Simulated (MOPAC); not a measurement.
**CH6FNOSi (SMILES OCN[SiH2]F): PM6-D3H4**

What is the adiabatic ionisation energy of CH6FNOSi at PM6-D3H4? 

Program for the calculation: MOPAC 23.2.5.

9 further runs of the same task are left out: 1 that didn't finish, 8 set aside as unsound or not needed.

## Step 1: The structure to begin with

CH6FNOSi: 11 atoms, total charge 0, spin state singlet. As SMILES, `OCN[SiH2]F`. All atoms were displaced at random from a relaxed shape. The run starts from this shape.

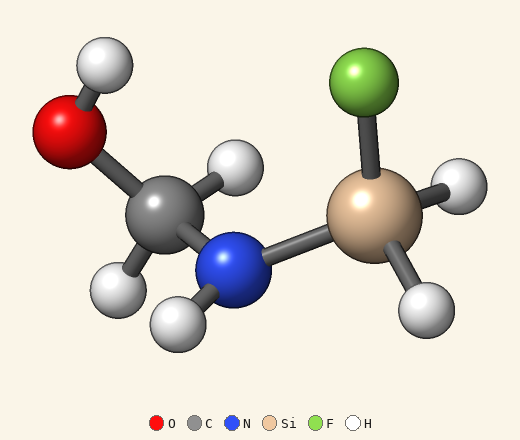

The structure, seen from a chosen angle (oxygen red, carbon grey, nitrogen blue, silicon light orange, fluorine green, hydrogen white).

## Step 2: A structure relaxation at PM6-D3H4

Contents of ch6fnosi.mop:

```
CHARGE=0 CYCLES=300 GNORM=0.01 GRADIENTS PRECISE EF DISP PM6-D3H4 AUX(PRECISION=6) THREADS=1
CH6FNOSi, PM6-D3H4

O     -1.101970    -1.008175     1.480491
C      0.099105    -1.009898     0.794387
N      0.537593     0.301523     0.381256
Si     0.289228     0.960762    -1.161707
F     -1.249022     1.385146    -1.457554
H     -1.777128    -0.627013     0.938511
H      0.840334    -1.453055     1.474280
H      0.042592    -1.621532    -0.113339
H      0.726508     0.906678     1.161360
H      0.591195    -0.067777    -2.181152
H      1.098299     2.201824    -1.282996
```

Command:

```sh
$ mopac ch6fnosi.mop
```

ch6fnosi.out:

```text
MOPAC v23.2.5
PM6-D3H4 CALCULATION RESULTS
[...]
 *  GNORM      - EXIT WHEN GRADIENT NORM DROPS BELOW 0.010
[...]
           Empirical Formula: C H6 N O Si F  =    11 atoms
      MOLECULAR POINT GROUP   :   C1
[...]
 CYCLE:     1 TIME:   0.016 TIME LEFT:  2.00D  GRAD.:    93.833 HEAT: -152.8853
[...]
 CYCLE:    60 TIME:   0.008 TIME LEFT:  2.00D  GRAD.:     0.006 HEAT: -158.7564
[...]
     SCF FIELD WAS ACHIEVED
[...]
                              SUM =       -158.75642 KCAL/MOL = FINAL HEAT OF FORMATION
          TOTAL ENERGY            =      -1222.21403 EV
          ELECTRONIC ENERGY       =      -3521.15316 EV
          CORE-CORE REPULSION     =       2298.93913 EV
          COSMO AREA              =        126.58 SQUARE ANGSTROMS
          COSMO VOLUME            =        116.66 CUBIC ANGSTROMS
          GRADIENT NORM           =          0.00603          =       0.00182 PER ATOM
          IONIZATION POTENTIAL    =         10.479968 EV
          HOMO LUMO ENERGIES (EV) =        -10.480  0.224
          NO. OF FILLED LEVELS    =         16
          MOLECULAR WEIGHT        =         95.1484         POINT GROUP:  C1
[...]
                             CARTESIAN COORDINATES
   1    O       -1.060927873    -1.000072644     1.607000252
   2    C        0.087563843    -1.070763985     0.756485360
   3    N        0.490055569     0.291142791     0.364112206
   4   Si        0.304810856     1.021508164    -1.188710983
   5    F       -1.209670731     1.348233118    -1.551158904
   6    H       -1.842163060    -0.625941586     1.148311082
   7    H        0.845257651    -1.540140474     1.438555139
   8    H       -0.145090791    -1.698884076    -0.139889430
   9    H        0.716906631     0.872577307     1.182984586
  10    H        0.736953296     0.094274752    -2.222053492
  11    H        1.010363498     2.293363928    -1.171592537
           Empirical Formula: C H6 N O Si F  =    11 atoms
[...]
              NET ATOMIC CHARGES AND DIPOLE CONTRIBUTIONS
  ATOM NO.   TYPE          CHARGE      No. of ELECS.   s-Pop       p-Pop       d-Pop
    1          O          -0.570242        6.5702     1.81846     4.75179
    2          C           0.162860        3.8371     1.10447     2.73267
    3          N          -0.568517        5.5685     1.52119     4.04732
    4         Si           0.440121        3.5599     1.09976     1.37950     1.08062
    5          F          -0.328507        7.3285     1.93086     5.39764
    6          H           0.318425        0.6816     0.68158
    7          H           0.145624        0.8544     0.85438
    8          H           0.126543        0.8735     0.87346
    9          H           0.264875        0.7351     0.73513
   10          H           0.003457        0.9965     0.99654
   11          H           0.005360        0.9946     0.99464
 DIPOLE           X         Y         Z       TOTAL
 POINT-CHG.     2.825    -0.758    -0.754     3.021
 HYBRID        -1.480     0.301     0.758     1.690
 SUM            1.345    -0.456     0.004     1.420
[...]
 * JOB ENDED NORMALLY *
[...]
```

Run time: 0.42 s. Hardware: 1 thread of Arm Neoverse N1, shared host.

Step by step:

| step | energy from the first frame kept (eV) | largest force (eV/Å) |
| --- | --- | --- |
| 0 | 0.0000 | 2.0859 |
| 3 | -0.2142 | 1.0953 |
| 6 | -0.2395 | 0.1911 |
| 9 | -0.2431 | 0.1510 |
| 12 | -0.2473 | 0.0732 |
| 15 | -0.2498 | 0.0448 |
| 18 | -0.2502 | 0.0220 |
| 21 | -0.2507 | 0.0200 |
| 24 | -0.2517 | 0.0370 |
| 27 | -0.2523 | 0.0339 |
| 30 | -0.2534 | 0.0328 |
| 33 | -0.2538 | 0.0276 |
| 36 | -0.2542 | 0.0107 |
| 39 | -0.2543 | 0.0067 |
| 42 | -0.2542 | 0.0104 |
| 45 | -0.2542 | 0.0121 |
| 48 | -0.2540 | 0.0143 |
| 51 | -0.2544 | 0.0075 |
| 54 | -0.2545 | 0.0054 |
| 57 | -0.2546 | 0.0010 |
| 59 | -0.2546 | 0.0001 |

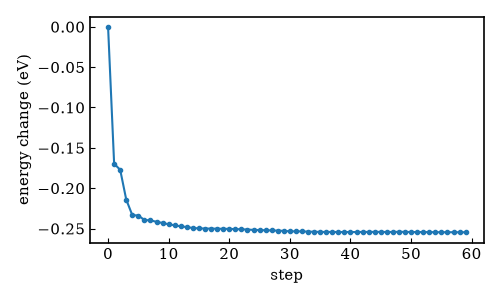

Energy along the run.

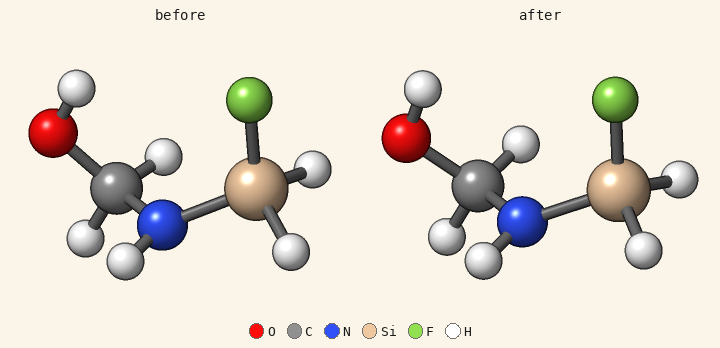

Before and after, at one scale.

After the run. Bond lengths: O1–C2 1.431 Å, C2–N3 1.473 Å, N3–Si4 1.726 Å, Si4–F5 1.591 Å, O1–H6 0.980 Å, C2–H7 1.122 Å, C2–H8 1.119 Å, N3–H9 1.030 Å, Si4–H10 1.454 Å, Si4–H11 1.455 Å. Some angles: O1–C2–N3 109.4°, C2–N3–Si4 127.0°, N3–Si4–F5 113.2°, O1–C2–H7 101.6°, O1–C2–H8 109.7°, N3–C2–H7 111.3°, N3–C2–H8 111.2°, C2–O1–H6 112.4°, C2–N3–H9 111.7°, Si4–N3–H9 120.0°.

## Step 3: The doublet cation: a geometry optimisation at PM6-D3H4

Contents of calc.mop:

```
PM6-D3H4 DISP UHF CHARGE=1 CYCLES=300 DOUBLET GNORM=0.05 AUX(PRECISION=6) T=10M THREADS=1
CH6FNOSi

O     -1.060928 1    -1.000073 1     1.607000 1
C      0.087564 1    -1.070764 1     0.756485 1
N      0.490056 1     0.291143 1     0.364112 1
Si     0.304811 1     1.021508 1    -1.188711 1
F     -1.209671 1     1.348233 1    -1.551159 1
H     -1.842163 1    -0.625942 1     1.148311 1
H      0.845258 1    -1.540140 1     1.438555 1
H     -0.145091 1    -1.698884 1    -0.139889 1
H      0.716907 1     0.872577 1     1.182985 1
H      0.736953 1     0.094275 1    -2.222053 1
H      1.010363 1     2.293364 1    -1.171593 1
```

Command:

```sh
$ mopac calc.mop
```

calc.out:

```text
MOPAC v23.2.5
PM6-D3H4 CALCULATION RESULTS
[...]
 *  GNORM      - EXIT WHEN GRADIENT NORM DROPS BELOW 0.050
[...]
           Empirical Formula: C H6 N O Si F  =    11 atoms
      MOLECULAR POINT GROUP   :   C1
[...]
 CYCLE:     1 TIME:   0.023 TIME LEFT: 10.00M  GRAD.:   174.885 HEAT:  65.52757
[...]
 CYCLE:   105 TIME:   0.008 TIME LEFT:  9.99M  GRAD.:     0.038 HEAT:  43.75580
[...]
     SCF FIELD WAS ACHIEVED
[...]
                              SUM =         43.75580 KCAL/MOL = FINAL HEAT OF FORMATION
          TOTAL ENERGY            =      -1213.42326 EV
          ELECTRONIC ENERGY       =      -3483.35564 EV
          CORE-CORE REPULSION     =       2269.93238 EV
          COSMO AREA              =        129.29 SQUARE ANGSTROMS
          COSMO VOLUME            =        118.52 CUBIC ANGSTROMS
          GRADIENT NORM           =          0.03805          =       0.01147 PER ATOM
          IONIZATION POTENTIAL    =         16.078136 EV
          ALPHA SOMO LUMO (EV)    =        -16.078 -4.785
          BETA  SOMO LUMO (EV)    =        -16.145 -7.336
          NO. OF ALPHA ELECTRONS  =         16
          NO. OF BETA  ELECTRONS  =         15
          MOLECULAR WEIGHT        =         95.1484         POINT GROUP:  C1
[...]
                             CARTESIAN COORDINATES
   1    O       -0.396623441    -1.314686659     1.922018731
   2    C       -0.691758963    -0.837253692     0.637302948
   3    N        0.214051428     0.289098580     0.391789905
   4   Si        0.420563342     1.315265182    -1.173242469
   5    F       -0.669443620     0.775764797    -2.177403071
   6    H       -1.073346036    -1.055037470     2.607637198
   7    H       -0.396797169    -1.695859417    -0.063244246
   8    H       -1.770023215    -0.534147480     0.487750513
   9    H        0.845490445     0.476337273     1.203160137
  10    H        1.756311931     0.949663535    -1.609159264
  11    H        0.076566833     2.644060697    -0.699438599
           Empirical Formula: C H6 N O Si F  =    11 atoms
[...]
              NET ATOMIC CHARGES AND DIPOLE CONTRIBUTIONS
  ATOM NO.   TYPE          CHARGE      No. of ELECS.   s-Pop       p-Pop       d-Pop
    1          O          -0.469671        6.4697     1.81958     4.65009
    2          C           0.037932        3.9621     1.12520     2.83687
    3          N          -0.184937        5.1849     1.57548     3.60946
    4         Si           0.842572        3.1574     1.10173     1.22222     0.83348
    5          F          -0.318324        7.3183     1.92813     5.39020
    6          H           0.343525        0.6565     0.65647
    7          H           0.238872        0.7611     0.76113
    8          H           0.203946        0.7961     0.79605
    9          H           0.293311        0.7067     0.70669
   10          H           0.007465        0.9925     0.99254
   11          H           0.005309        0.9947     0.99469
 DIPOLE           X         Y         Z       TOTAL
 POINT-CHG.     1.263     1.972     1.778     2.941
 HYBRID        -0.649    -0.456     0.509     0.942
 SUM            0.614     1.517     2.287     2.813
[...]
                    (S**2)  =    0.763929
[...]
 * JOB ENDED NORMALLY *
[...]
```

It took 0.74 s on 1 thread of Arm Neoverse N1, shared host.

Step by step:

| step | energy from the first frame kept (eV) | largest force (eV/Å) |
| --- | --- | --- |
| 0 | 0.0000 | 5.9212 |
| 5 | -0.5617 | 0.3414 |
| 10 | -0.6057 | 0.2527 |
| 15 | -0.6199 | 0.1025 |
| 20 | -0.6507 | 0.2791 |
| 25 | -0.7423 | 0.2910 |
| 30 | -0.8135 | 0.7408 |
| 35 | -0.8448 | 0.1194 |
| 40 | -0.8492 | 0.0560 |
| 45 | -0.8521 | 0.0429 |
| 50 | -0.8533 | 0.0303 |
| 55 | -0.8659 | 0.2562 |
| 60 | -0.8814 | 0.2097 |
| 65 | -0.9191 | 0.3030 |
| 70 | -0.9379 | 0.1067 |
| 75 | -0.9418 | 0.0607 |
| 80 | -0.9429 | 0.0321 |
| 85 | -0.9435 | 0.0251 |
| 90 | -0.9440 | 0.0175 |
| 95 | -0.9441 | 0.0045 |
| 100 | -0.9441 | 0.0020 |
| 104 | -0.9441 | 0.0010 |

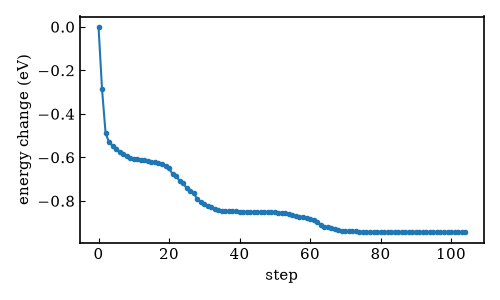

Energy along the run.

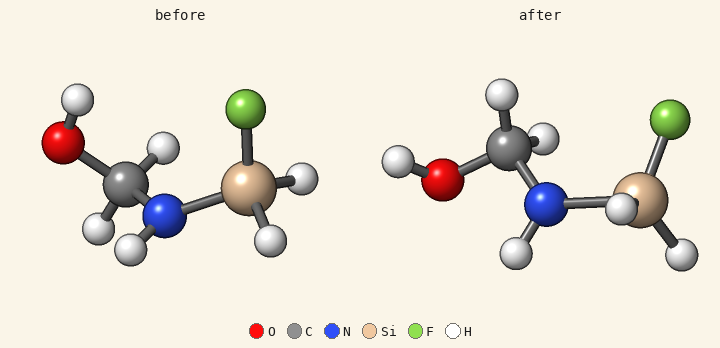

Before and after, at one scale.

After the run. Bond lengths: O1–C2 1.402 Å, C2–N3 1.466 Å, N3–Si4 1.883 Å, Si4–F5 1.577 Å, O1–H6 0.998 Å, C2–H7 1.147 Å, C2–H8 1.130 Å, N3–H9 1.045 Å, Si4–H10 1.452 Å, Si4–H11 1.452 Å. Some angles: O1–C2–N3 106.6°, C2–N3–Si4 128.7°, N3–Si4–F5 105.5°, O1–C2–H7 104.5°, O1–C2–H8 114.4°, N3–C2–H7 108.3°, N3–C2–H8 111.2°, C2–O1–H6 113.5°, C2–N3–H9 112.4°, Si4–N3–H9 118.8°.

## Step 4: Summary of results

Level: PM6-D3H4.

| quantity | value |
| --- | --- |
| run 1, PM6-D3H4: total energy at the end | -44.91554 Eh |
| run 1, PM6-D3H4: dipole moment | 1.42 D |
| run 1, PM6-D3H4: HOMO energy | -10.48 eV |
| run 1, PM6-D3H4: LUMO energy | 0.22 eV |
| run 1, PM6-D3H4: HOMO–LUMO gap | 10.70 eV |
| run 1, PM6-D3H4: dispersion energy | -3.75 kJ/mol |
| run 1, PM6-D3H4: heat of formation | -158.8 kcal/mol |
| doublet cation: total energy at the end | -44.59248 Eh |
| doublet cation: HOMO energy (over α and β) | -16.08 eV |
| doublet cation: LUMO energy (over α and β) | -7.34 eV |
| doublet cation: dispersion energy | -3.79 kJ/mol |
| doublet cation: heat of formation | 43.8 kcal/mol |
| doublet cation: ⟨S²⟩ | 0.764 |
| adiabatic ionisation energy (to the doublet cation, no zero-point term) | 8.782 eV |

In words: The adiabatic ionisation energy (to the doublet cation, no zero-point term) is 8.78 eV (847 kJ/mol). The optimisation (run 1, PM6-D3H4) took 59 steps and changed the energy by -0.255 eV. The optimisation (doublet cation) took 104 steps and changed the energy by -0.944 eV.
